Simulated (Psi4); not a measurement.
# GaH3F− ([GaFH3]-): BLYP/aug-cc-pVDZ

What is the energy change on altering one bond length of GaH3F− ([GaFH3]-) at BLYP/aug-cc-pVDZ? 

Program for the calculation: Psi4 1.11.

4 further runs of the same task are left out: 4 that didn't finish.

### Step 1. Starting point

GaH3F−: 5 atoms, total charge -1, spin state singlet. As SMILES, `[H][Ga-]([H])([H])[F]`. Geometry: a GFN2-xTB relaxation, a rough one for these elements and not checked as a minimum.

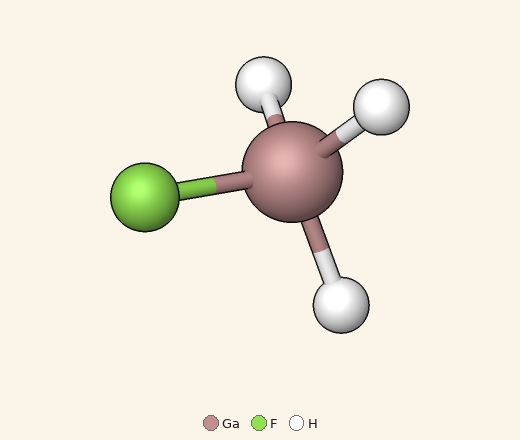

Viewed from a chosen angle; gallium pink, fluorine green, hydrogen white.

### Step 2. Energy and forces at BLYP/aug-cc-pVDZ

job.inp reads:

```
memory 1600 mb

molecule geom {
  -1 1
  Ga
  F 1 r2
  H 1 r3 2 a3
  H 1 r4 3 a4 2 d4
  H 1 r5 4 a5 3 d5

  r2 = 1.779703
  r3 = 1.554645
  a3 = 106.30864
  r4 = 1.553491
  a4 = 112.22719
  d4 = 116.10298
  r5 = 1.554627
  a5 = 112.37346
  d5 = -127.81889
  units angstrom
  symmetry c1
}

set {
  basis                aug-cc-pVDZ
  puream               true
  e_convergence        1e-09
  d_convergence        1e-08
  scf_type             pk
  dft_radial_points    99
  dft_spherical_points 590
}

result, w = gradient("blyp", return_wfn=True)
oeprop(w, "QUADRUPOLE", "MAYER_INDICES", "WIBERG_LOWDIN_INDICES", title="BLYP")
print_variables()
```

Command:

```sh
$ psi4 -i job.inp -o job.out -n 1
```

job.out:

```text
[...]
  Running in c1 symmetry.
[...]
  Nuclear repulsion =  120.580471620509968
[...]
  Multiplicity = 1
[...]
  Nalpha       = 22
  Nbeta        = 22
[...]
    Number of basis functions: 86
[...]
   @RKS iter   1: -2025.41680857717256   -2.40366e+00   1.59157e-02 DIIS/ADIIS
[...]
   @RKS iter  11: -2026.59645835454307   -8.41283e-12   4.83157e-09 DIIS
[...]
    Orbital Energies [Eh]
    ---------------------
    Doubly Occupied:
       1A   -370.857447     2A    -45.152649     3A    -40.006713
       4A    -40.006710     5A    -40.006653     6A    -24.038289
       7A     -5.041926     8A     -3.371366     9A     -3.369542
      10A     -3.369535    11A     -0.794603    12A     -0.507233
      13A     -0.507209    14A     -0.503600    15A     -0.502750
      16A     -0.502738    17A     -0.208066    18A     -0.106418
      19A     -0.104799    20A     -0.104773    21A     -0.034462
      22A     -0.034271
[...]
  @RKS Final Energy: -2026.59645835454307
   => Energetics <=
    Nuclear Repulsion Energy =            120.5804716205099680
    One-Electron Energy =               -3074.8214865887712222
    Two-Electron Energy =                1014.4870660732344732
    DFT Exchange-Correlation Energy =     -86.8425094595160516
    Empirical Dispersion Energy =           0.0000000000000000
    VV10 Nonlocal Energy =                  0.0000000000000000
    Total Energy =                      -2026.5964583545430742
[...]
  -Total Gradient:
     Atom            X                  Y                   Z
    ------   -----------------  -----------------  -----------------
       1       -0.000228507822    -0.000254606982     0.029925261764
       2        0.000021185311     0.000106034766    -0.048409705901
       3       -0.000069925166    -0.019546655924     0.006159685054
       4        0.017154846337     0.009938849604     0.006190952165
       5       -0.016877687126     0.009756341659     0.006126486093
[...]
 Multipole Moments:
 ------------------------------------------------------------------------------------
     Multipole            Electronic (a.u.)      Nuclear  (a.u.)        Total (a.u.)
 ------------------------------------------------------------------------------------
 L = 1.  Multiply by 2.5417464519 to convert [e a0] to [Debye]
 Dipole X            :         -0.0002156           -0.0003593           -0.0005749
 Dipole Y            :         -0.0083000            0.0045514           -0.0037486
 Dipole Z            :          1.1513696           -1.2460082           -0.0946387
 Magnitude           :                                                    0.0947146
 L = 2.  Multiply by 1.3450342976 to convert [e a0^2] to [Debye ang]
 Quadrupole XX       :        -35.9398189           11.9072794          -24.0325395
 Quadrupole XY       :          0.0221211           -0.0180310            0.0040901
[...]
```

It took 22 s on 1 thread of Intel Xeon 6975P-C (Granite Rapids), shared host; peak memory 1.2 GiB.

### Step 3. The distorted shape, same level

fgah3.dat reads:

```
memory 1.6 GB

molecule m {
  -1 1
  Ga    -1.192603    -0.007650     0.266289
  F     -1.178883    -0.027480     2.045829
  H      1.487040     0.011700    -0.540050
  H     -1.942653     1.285640    -0.155801
  H     -1.936793    -1.296610    -0.182741
  units angstrom
  symmetry c1
  no_reorient
  no_com
}

set {
  basis aug-cc-pVDZ
  puream true
  e_convergence 1e-09
  d_convergence 1e-08
  scf_type pk
  dft_radial_points 99
  dft_spherical_points 590
}

e, wfn = gradient('blyp', return_wfn=True)
oeprop(wfn, 'MAYER_INDICES', 'QUADRUPOLE', 'LOWDIN_CHARGES', title='BLYP')
```

Command:

```sh
$ psi4 fgah3.dat fgah3.out -n 1
```

fgah3.out:

```text
[...]
  Running in c1 symmetry.
[...]
  Nuclear repulsion =  115.267930336131272
[...]
  Multiplicity = 1
[...]
  Nalpha       = 22
  Nbeta        = 22
[...]
    Number of basis functions: 86
[...]
   @RKS iter   1: -2024.96236256895168   -2.15863e+00   1.58588e-02 ADIIS/DIIS
[...]
   @RKS iter  14: -2026.53908080447195   -2.27374e-12   1.56914e-09 DIIS
[...]
    Orbital Energies [Eh]
    ---------------------
    Doubly Occupied:
       1A   -370.918545     2A    -45.211690     3A    -40.067326
       4A    -40.065345     5A    -40.065197     6A    -24.081021
       7A     -5.100985     8A     -3.432095     9A     -3.428669
      10A     -3.426652    11A     -0.835404    12A     -0.564900
      13A     -0.564385    14A     -0.561637    15A     -0.560310
      16A     -0.558992    17A     -0.238200    18A     -0.147083
      19A     -0.143533    20A     -0.132074    21A     -0.075585
      22A     -0.006611
[...]
  @RKS Final Energy: -2026.53908080447195
   => Energetics <=
    Nuclear Repulsion Energy =            115.2679303361312719
    One-Electron Energy =               -3062.0552718555477441
    Two-Electron Energy =                1006.9674821618917804
    DFT Exchange-Correlation Energy =     -86.7192214469475573
    Empirical Dispersion Energy =           0.0000000000000000
    VV10 Nonlocal Energy =                  0.0000000000000000
    Total Energy =                      -2026.5390808044719506
[...]
  -Total Gradient:
     Atom            X                  Y                   Z
    ------   -----------------  -----------------  -----------------
       1       -0.019004439631    -0.000144166823     0.027412514618
       2       -0.004589469118     0.000353075577    -0.034698525011
       3        0.023421933357     0.000175621248    -0.006182930925
       4        0.000203229839    -0.016629594354     0.006580583953
       5       -0.000040659542     0.016245058388     0.006879698800
[...]
 Multipole Moments:
 ------------------------------------------------------------------------------------
     Multipole            Electronic (a.u.)      Nuclear  (a.u.)        Total (a.u.)
 ------------------------------------------------------------------------------------
 L = 1.  Multiply by 2.5417464519 to convert [e a0] to [Debye]
 Dipole X            :         94.6428241          -94.4353706            0.2074535
 Dipole Y            :          0.9237798           -0.9141361            0.0096437
 Dipole Z            :        -49.4181804           48.7338220           -0.6843584
 Magnitude           :                                                    0.7151758
 L = 2.  Multiply by 1.3450342976 to convert [e a0^2] to [Debye ang]
 Quadrupole XX       :       -268.0595447          236.8887327          -31.1708120
 Quadrupole XY       :         -2.2434041            2.1622736           -0.0811305
[...]
```

Run time: 23 s. Hardware: 1 thread of Intel Xeon 6975P-C (Granite Rapids), shared host; peak memory 1.2 GiB.

### Step 4. Outcome

At BLYP/aug-cc-pVDZ:

| quantity | value |
| --- | --- |
| first shape: total energy | -2026.59646 Eh |
| first shape: HOMO energy | -0.93 eV |
| first shape: LUMO energy | 2.97 eV |
| first shape: HOMO–LUMO gap (to an unbound level, set by the basis) | 3.90 eV |
| first shape: largest force on an atom | 2.489 eV/Å |
| distorted shape: total energy | -2026.53908 Eh |
| distorted shape: HOMO energy | -0.18 eV |
| distorted shape: LUMO energy | 2.46 eV |
| distorted shape: HOMO–LUMO gap (to an unbound level, set by the basis) | 2.64 eV |
| distorted shape: largest force on an atom | 1.800 eV/Å |
| energy change with the Ga1–H3 bond stretched from 1.555 to 2.798 Å | 1.561 eV |

With the Ga1–H3 bond stretched from 1.555 to 2.798 Å the energy rises by 1.56 eV (151 kJ/mol). The first shape isn't relaxed at this level, so the change isn't measured from a minimum. The largest force (first shape) is 2.49 eV/Å: the shape isn't a stationary point for this species at this level.
